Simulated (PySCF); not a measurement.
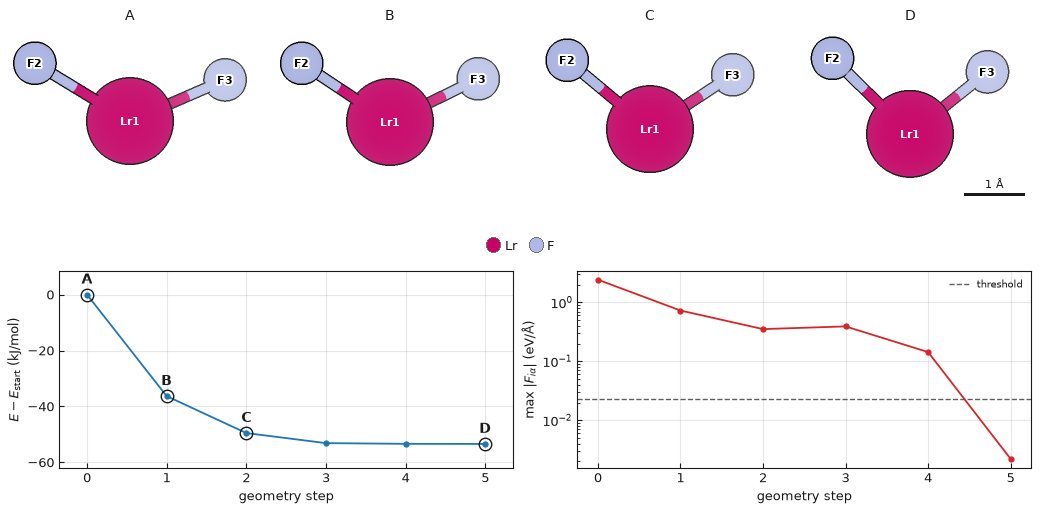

Frames of a relaxation of LrF2 (charge +1), marked on the history of the run. The picture is a ball-and-stick view, seen at a tilt.

Theory: PySCF, RKS PBE0, Lr Stuttgart RSC 1997 with ECP60, F def2-SVP; non-relativistic Hamiltonian with scalar-relativistic core potentials; density fitting. Set-up: symmetry kept (C2v).

**Describe the path.**

The largest moves after the best rigid fit, 0.37 Å, are those of F2 and F3. By element the largest moves are F 0.37 Å, Lr 0.22 Å. Among the contacts that change: Lr1–F2 2.059 → 1.925 Å. Bond angles that change, for instance: F2–Lr1–F3 131.8° → 105.3°. The energy falls by 53.4 kJ/mol in 5 geometry steps. The largest force component goes from 2.4 to 0.0022 eV/Å. Cost: 29 s on 2 threads of Arm Neoverse V1, with other jobs on the host, peak memory 0.64 GiB. From step 0 to 1: F atoms move most (0.14 Å), energy −36.3 kJ/mol. From step 1 to 2: Lr and F atoms move most (0.12 Å), energy −13.2 kJ/mol. From step 2 to 5: F atoms move most (0.11 Å), energy −3.90 kJ/mol.

```csv
step,"E − E(0), kJ/mol","largest force component, eV/Å"
0,0.00,2.4291
1,-36.31,0.7285
2,-49.52,0.3524
3,-53.12,0.3916
4,-53.37,0.1436
5,-53.41,0.0022
```
